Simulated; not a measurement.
# Graphene zigzag nanoribbon, H-capped, B on C sites (78 atoms): cost and accuracy of settings, part 3 of 3

One fixed geometry of graphene zigzag nanoribbon, H-capped, B on C sites (78 atoms) is solved on a ladder of settings. A setting counts as converged where the r.m.s. difference of forces stays under 1 % of the r.m.s. force.

Kohn-Sham DFT, PBE+D3(BJ), PAW (set soft_2), plane waves.

The cell: 64 C, 8 B and 6 H. Beside vacuum, support functions can miss their usual error bounds without a warning. The main run has no spin polarisation.

So far. Step 6 (Accuracy low): Forces differ from the reference by 0 meV/Å r.m.s., 0 % of their size. The change had no effect here: energy, forces and cycles are those of the reference. Step 7 (Another setting: basis.ecutwfc = "450 eV"): Forces differ from the reference by 1.2 meV/Å r.m.s., 0.069 % of their size, well within a tolerance of 1 %; the energy by -1.8 meV/atom.

### 10. Structure statistics

Bonds and neighbours are counted at the geometry of the runs.

Normalised to the volume that the atoms fill. g(r), total and by pair (bins of 0.2 Å):

| r (Å) | total | C-C | C-B | C-H | B-B | B-H | H-H |
| --- | --- | --- | --- | --- | --- | --- | --- |
| 1.00 | 0.20 | 0.00 | 0.00 | 1.62 | 0.00 | 0.00 | 0.00 |
| 1.20 | 0.09 | 0.00 | 0.00 | 0.72 | 0.00 | 0.00 | 0.00 |
| 1.40 | 3.00 | 3.48 | 3.74 | 0.00 | 2.70 | 0.00 | 0.00 |
| 1.60 | 0.00 | 0.00 | 0.00 | 0.00 | 0.00 | 0.00 | 0.00 |
| 1.80 | 0.00 | 0.00 | 0.00 | 0.00 | 0.00 | 0.00 | 0.00 |
| 2.00 | 0.00 | 0.00 | 0.00 | 0.00 | 0.00 | 0.00 | 0.00 |
| 2.20 | 0.15 | 0.00 | 0.00 | 0.97 | 0.00 | 1.52 | 0.00 |
| 2.40 | 1.79 | 2.00 | 2.28 | 0.00 | 0.90 | 0.00 | 9.70 |
| 2.60 | 0.26 | 0.26 | 0.21 | 0.45 | 0.00 | 0.00 | 0.00 |
| 2.80 | 0.74 | 0.80 | 0.98 | 0.31 | 0.00 | 0.00 | 0.00 |
| 3.00 | 0.01 | 0.01 | 0.00 | 0.00 | 0.00 | 0.00 | 0.00 |
| 3.20 | 0.00 | 0.00 | 0.00 | 0.00 | 0.00 | 0.00 | 0.00 |
| 3.40 | 0.06 | 0.00 | 0.00 | 0.46 | 0.00 | 0.00 | 0.00 |
| 3.60 | 0.03 | 0.03 | 0.05 | 0.00 | 0.00 | 0.00 | 0.00 |
| 3.80 | 0.79 | 0.90 | 1.02 | 0.06 | 0.38 | 0.00 | 0.00 |
| 4.00 | 0.04 | 0.00 | 0.00 | 0.25 | 0.00 | 0.46 | 0.00 |
| 4.20 | 0.56 | 0.63 | 0.70 | 0.11 | 0.60 | 0.21 | 0.00 |
| 4.40 | 0.06 | 0.08 | 0.06 | 0.00 | 0.00 | 0.00 | 0.00 |
| 4.60 | 0.03 | 0.00 | 0.00 | 0.19 | 0.00 | 0.34 | 0.00 |
| 4.80 | 0.12 | 0.12 | 0.14 | 0.15 | 0.23 | 0.00 | 0.00 |
| 5.00 | 0.51 | 0.54 | 0.52 | 0.31 | 0.44 | 0.00 | 2.40 |
| 5.20 | 0.31 | 0.36 | 0.35 | 0.02 | 0.83 | 0.00 | 0.00 |
| 5.40 | 0.01 | 0.00 | 0.00 | 0.06 | 0.00 | 0.13 | 0.00 |
| 5.60 | 0.11 | 0.13 | 0.15 | 0.00 | 0.00 | 0.00 | 0.00 |
| 5.80 | 0.07 | 0.06 | 0.05 | 0.11 | 0.17 | 0.11 | 0.00 |
| 6.00 | 0.00 | 0.00 | 0.00 | 0.03 | 0.00 | 0.10 | 0.00 |
| 6.20 | 0.31 | 0.33 | 0.34 | 0.19 | 0.29 | 0.29 | 0.00 |
| 6.40 | 0.22 | 0.23 | 0.21 | 0.16 | 0.26 | 0.27 | 0.00 |

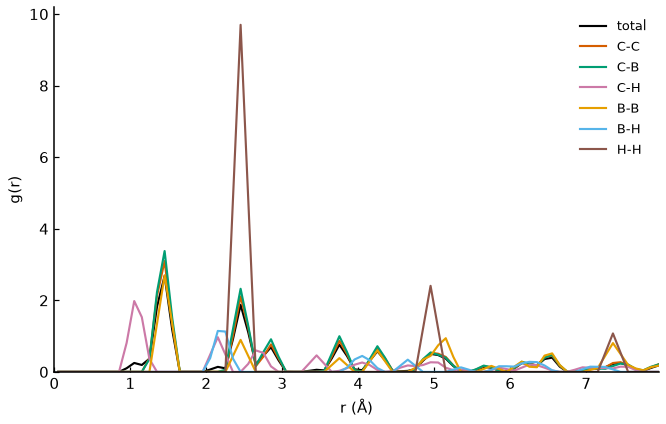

Pair distribution functions, lightly smoothed.

Bonds by pair of elements; cutoffs follow the first minimum of g(r), held within bounds set by covalent radii, and pairs that aren't listed don't count as bonded:

| pair A-B | cutoff (Å) | bonds | mean length (Å) | spread (Å) | shortest (Å) | B about A | A about B |
| --- | --- | --- | --- | --- | --- | --- | --- |
| C-C | 1.82 | 82 | 1.42 | 0.029 | 1.31 | 2.56 | 2.56 |
| C-B | 1.82 | 22 | 1.42 | 0.02 | 1.38 | 0.344 | 2.75 |
| C-H | 1.39 | 6 | 1.09 | 0.027 | 1.05 | 0.094 | 1 |
| B-B | 1.82 | 1 | 1.43 | 0 | 1.43 | 0.25 | 0.25 |

How many atoms have how many bonded neighbours:

| element | mean | 1 | 3 |
| --- | --- | --- | --- |
| B | 3 | 0 | 8 |
| C | 3 | 0 | 64 |
| H | 1 | 6 | 0 |

Bond angles (no mean is given where the spread exceeds 20°):

| angle | count | mean (°) | spread (°) |
| --- | --- | --- | --- |
| C-C-C | 139 | 120 | 2.1 |
| B-C-C | 40 | 120 | 1.7 |
| C-B-C | 20 | 120 | 1.1 |
| C-C-H | 10 | 119 | 2.2 |
| B-B-C | 4 | 119 | 1.5 |

By these cutoffs all B atoms have 3, all C atoms have 3 and all H atoms have 1 bonded neighbour. The C-C-C angle averages 120° with a spread of 2°.

A closer look about H77, one of the 6 H atoms: 13 atoms, nearest first, numbered in the order of the input, with positions taken from that point.

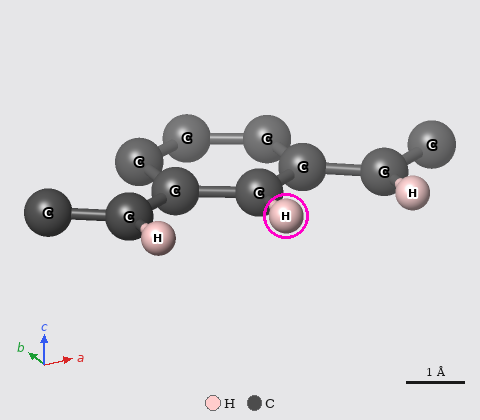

The atoms of the table, within 4.1 Å (arrows a, b, c point along x, y, z); some may hide others; the central atom is ringed.

| atom | x | y | z | distance (Å) | bonds | Löwdin charge (e) | Fx | Fy | Fz (eV/Å) |
| --- | --- | --- | --- | --- | --- | --- | --- | --- | --- |
| H77 | 0.00 | 0.00 | 0.00 | 0.00 | 1 | 0.19 | 0.34 | 0.41 | 0.03 |
| C50 | 0.03 | 1.11 | 0.02 | 1.11 | 3 | -0.05 | -2.64 | -0.86 | -0.03 |
| C49 | -1.26 | 1.77 | 0.03 | 2.17 | 3 | 0.06 | 1.78 | 0.79 | 0.01 |
| C1 | 1.21 | 1.82 | 0.03 | 2.18 | 3 | 0.05 | 0.97 | -1.29 | -0.23 |
| H73 | 2.44 | 0.02 | 0.00 | 2.44 | 1 | 0.20 | -0.15 | 0.05 | -0.07 |
| H75 | -2.46 | 0.00 | 0.01 | 2.46 | 1 | 0.21 | -0.20 | -0.63 | 0.02 |
| C2 | 2.44 | 1.12 | -0.01 | 2.68 | 3 | -0.06 | 0.64 | -0.01 | 0.46 |
| C26 | -2.49 | 1.07 | 0.02 | 2.71 | 3 | -0.08 | 1.03 | 0.75 | 0.07 |
| C4 | 1.22 | 3.22 | 0.03 | 3.44 | 3 | 0.05 | 1.86 | 0.93 | -0.45 |
| C52 | -1.23 | 3.24 | 0.02 | 3.46 | 3 | -0.06 | 3.78 | -3.52 | -0.06 |
| C51 | 0.02 | 3.92 | -0.01 | 3.92 | 3 | 0.06 | -1.27 | -1.12 | 0.47 |
| C25 | 3.69 | 1.79 | 0.04 | 4.10 | 3 | 0.06 | -1.22 | -0.39 | -0.42 |
| C25 | -3.69 | 1.79 | 0.04 | 4.11 | 3 | 0.06 | -1.22 | -0.39 | -0.42 |

The column of bonds counts only the pairs C-C within 1.82 Å, C-B within 1.82 Å, C-H within 1.39 Å, B-B within 1.82 Å; other neighbours, such as metal atoms beside each other in a compound, aren't counted, and periodic images can show an atom twice.

### 11. What came out

```json
{"free energy per atom": "-222.9581 eV/atom", "r.m.s. force component": "1.731 eV/Å", "wall time of the 6 DFT runs": "9.1 min"}
```

Tightening the reference moves its forces by 0.069 % with a cutoff of 450 eV and 9.0 % with the k-mesh 3×1×1, so it isn't converged in k-sampling. Of the other numerical variants, support functions low (0.12 %) stays within 1 % of the reference. Accuracy low had no effect here: forces stay within 0.002 meV/Å and the energy within 0.002 meV/atom. The change to dispersion D4 moves the forces by 9.3 meV/Å r.m.s. (0.54 %). At 78 atoms the run with support functions low takes roughly 2.4 times the time of plane waves (whose run also made extra analyses, so the like-for-like ratio is larger), in 25 SCF cycles against 19. Differences between support functions and plane waves include what basis error the plane-wave run still has.

No gap is quoted, since levels at the Fermi energy are partly filled. Counting bonds as in the table, all B atoms have 3, all C atoms have 3 and all H atoms have 1 bonded neighbour.

Caveats: The geometry was built by rule, was displaced at random and isn't relaxed at this level: its force components are 1.7 eV/Å r.m.s.

Measured cost of this study's runs, whether or not they are used above (B4H3C32, 78 atoms), all on 4 threads of Arm Neoverse V2, shared host:

| run | level | k-mesh | cutoff | wall time |
| --- | --- | --- | --- | --- |
| SCF and DOS | PBE+D3(BJ) | 2×1×1 | 420 eV | 71 s |
| SCF and DOS | PBE+D4 | 2×1×1 | 420 eV | 68 s |
| SCF and DOS | PBE+D3(BJ) | 3×1×1 | 420 eV | 1.7 min |
| SCF | PBE+D3(BJ), low-accuracy support functions | 2×1×1 | 420 eV | 2.9 min |
| SCF and DOS (altered settings) | PBE+D3(BJ) | 2×1×1 | 420 eV | 66 s |
| SCF and DOS | PBE+D3(BJ) | 2×1×1 | 450 eV | 69 s |

[Logs are printed without paths, hosts, clocks, repeated set-up lines and the standing remarks that a program may print on its own settings, such as how far it seeks lower states.]

[Hosts, paths, dates, database ids (printed as entryN), source tags and the programs' standing remarks are cut or masked in the printed files.]
